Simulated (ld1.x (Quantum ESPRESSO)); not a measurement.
# Pseudopotential generation for Au

Gold (Au, Z = 79), core [Kr] 4d10, reference valence 4f14 5s2 5p6 5d10 6s0 6p0 (an ion of charge +1), valence charge 33. Level asked for: RRKJ potential, PBE, scalar-relativistic, made with ld1.x (Quantum ESPRESSO) 7.5.

The input:
```
 &input
   title='Au', zed=79., rel=1, dft='PBE', iswitch=3,
   config='[Xe] 4f14 5d10 6s0 6p0',
   nld=4, rlderiv=2.35, eminld=-11.0, emaxld=5.0, deld=0.04
 /
 &inputp
   pseudotype=2, tm=.false., lloc=0,
   nlcc=.false.,
   file_pseudopw='Au.UPF', file_wfcaegen='ae.wfc', file_wfcncgen='nc.wfc', file_beta='beta', file_chi='chi'
 /
4
5P  2  1   6.00   0.00  1.20  1.20  0.0
5D  3  2  10.00   0.00  2.15  2.15  0.0
4F  4  3  14.00   0.00  0.65  0.65  0.0
5S  1  0   2.00   0.00  1.60  1.60  0.0
 &test
   configts(1)='4f14 5s2 5p6 5d10 6s0 6p0'
 /
```

Command:
```bash
ld1.x < Au.in > Au.out
```

The program's output:
```
     Program LD1 v.7.5
     --------------------------- All-electron run ----------------------------

     Au
     scalar relativistic calculation

     atomic number is 79.00
     dft =PBE   lsd =0 sic =0 latt =0  beta=0.20 tr2=1.0E-14
     Exchange-correlation= PBE
                           (   1   4   3   4   0   0   0)
     mesh =1279 r(mesh) = 100.03820 a.u. xmin = -7.00 dx = 0.01250
     1 Ry =  13.60569312 eV, c = 137.03599908

     n l     nl                  e(Ry)          e(Ha)          e(eV)
     1 0     1S 1( 2.00)     -5938.4762     -2969.2381    -80797.0841
     2 0     2S 1( 2.00)     -1048.2641      -524.1321    -14262.3597
     2 1     2P 1( 6.00)      -906.1551      -453.0776    -12328.8683
     3 0     3S 1( 2.00)      -247.8907      -123.9453     -3372.7244
     3 1     3P 1( 6.00)      -206.6805      -103.3402     -2812.0311
     4 0     4S 1( 2.00)       -54.2918       -27.1459      -738.6775
     4 1     4P 1( 6.00)       -40.7820       -20.3910      -554.8674
     3 2     3D 1(10.00)      -162.7070       -81.3535     -2213.7418
     5 0     5S 1( 2.00)        -8.5903        -4.2952      -116.8776
     5 1     5P 1( 6.00)        -5.0231        -2.5116       -68.3434
     4 2     4D 1(10.00)       -24.5747       -12.2873      -334.3554
     4 3     4F 1(14.00)        -6.5842        -3.2921       -89.5821
     5 2     5D 1(10.00)        -1.1266        -0.5633       -15.3279
     6 0     6S 1( 0.00)        -0.9710        -0.4855       -13.2112
     6 1     6P 1( 0.00)        -0.4933        -0.2467        -6.7121

     final scf error:  2.7E-15 reached in  32 iterations

     Etot =  -38023.059216 Ry,  -19011.529608 Ha, -517330.075284 eV

     Ekin =   42555.037056 Ry,   21277.518528 Ha,  578990.775020 eV
     Encl =  -94577.452851 Ry,  -47288.726425 Ha,-1286791.799840 eV
     Eh   =   14723.534594 Ry,    7361.767297 Ha,  200323.893373 eV
     Exc  =    -724.178015 Ry,    -362.089007 Ha,   -9852.943837 eV

     normalization and overlap integrals

     s(1S/1S) =  1.000000  <r> =   0.0169  <r2> =    0.0004  r(max) =   0.0104
     s(2S/2S) =  1.000000  <r> =   0.0711  <r2> =    0.0060  r(max) =   0.0604
     s(2P/2P) =  1.000000  <r> =   0.0642  <r2> =    0.0050  r(max) =   0.0501
     s(3S/3S) =  1.000000  <r> =   0.1838  <r2> =    0.0386  r(max) =   0.1704
     s(3P/3P) =  1.000000  <r> =   0.1851  <r2> =    0.0397  r(max) =   0.1683
     s(4S/4S) =  1.000000  <r> =   0.4070  <r2> =    0.1869  r(max) =   0.3841
     s(4P/4P) =  1.000000  <r> =   0.4335  <r2> =    0.2136  r(max) =   0.4038
     s(3D/3D) =  1.000000  <r> =   0.1677  <r2> =    0.0329  r(max) =   0.1378
     s(5S/5S) =  1.000000  <r> =   0.9275  <r2> =    0.9654  r(max) =   0.8441
     s(5P/5P) =  1.000000  <r> =   1.0737  <r2> =    1.3049  r(max) =   0.9565
     s(4D/4D) =  1.000000  <r> =   0.4584  <r2> =    0.2428  r(max) =   0.4088
     s(4F/4F) =  1.000000  <r> =   0.4987  <r2> =    0.3016  r(max) =   0.3746
     s(5D/5D) =  1.000000  <r> =   1.5751  <r2> =    2.9590  r(max) =   1.2129
     s(6S/6S) =  1.000000  <r> =   2.6436  <r2> =    7.9325  r(max) =   2.2379
     s(6P/6P) =  1.000000  <r> =   3.6529  <r2> =   15.2447  r(max) =   3.0589

     ------------------------ End of All-electron run ------------------------

     --------------------- Generating NC pseudopotential ---------------------

      Generating local pot.: lloc=0, matching radius rcloc =   1.6000

      Wfc   5P  rcut= 1.198  Estimated cut-off energy=      124.49 Ry
     l=   1 Node at 0.14486575
      This function has    1 nodes for 0 < r <    1.198

 %%%%%%%%%%%%%%%%%%%%%%%%%%%%%%%%%%%%%%%%%%%%%%%%%%%%%%%%%%%%%%%%%%%%%%%%%%%%%%
     Error in routine compute_phi (1):
     phi has nodes before r_c
 %%%%%%%%%%%%%%%%%%%%%%%%%%%%%%%%%%%%%%%%%%%%%%%%%%%%%%%%%%%%%%%%%%%%%%%%%%%%%%

     stopping ...
```

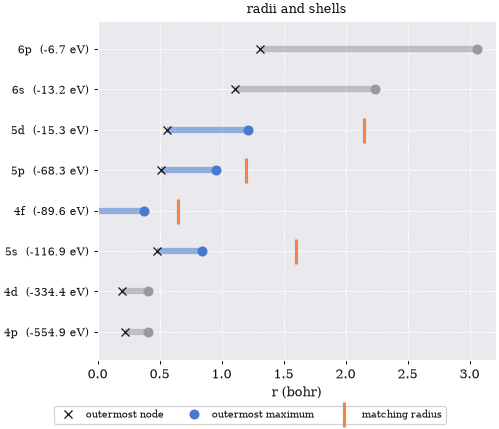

Figure 1. Outer shells of the all-electron reference atom: each bar runs from the outermost node (or the nucleus) to the outermost maximum of u(r); the tick is the radius chosen for the pseudo-wave. Shells without a tick have no pseudo-wave of their own. Levels, nodes and maxima are from ld1.x, scalar-relativistic.

- Radii against the shells: 5s: 1.60 bohr, outside the maximum; 4f: 0.65 bohr, outside the maximum; 5p: 1.20 bohr, outside the maximum; 5d: 2.15 bohr, outside the maximum.

Outcome:

- outcome: ended with an error
- hardware: 1 CPU thread, shared host
- wall time: 0.64 s

What went wrong:

The generator stopped with the message “compute_phi: phi has nodes before r_c”. In words: the RRKJ expansion in Bessel functions gave a pseudo-wave with a node inside its radius.
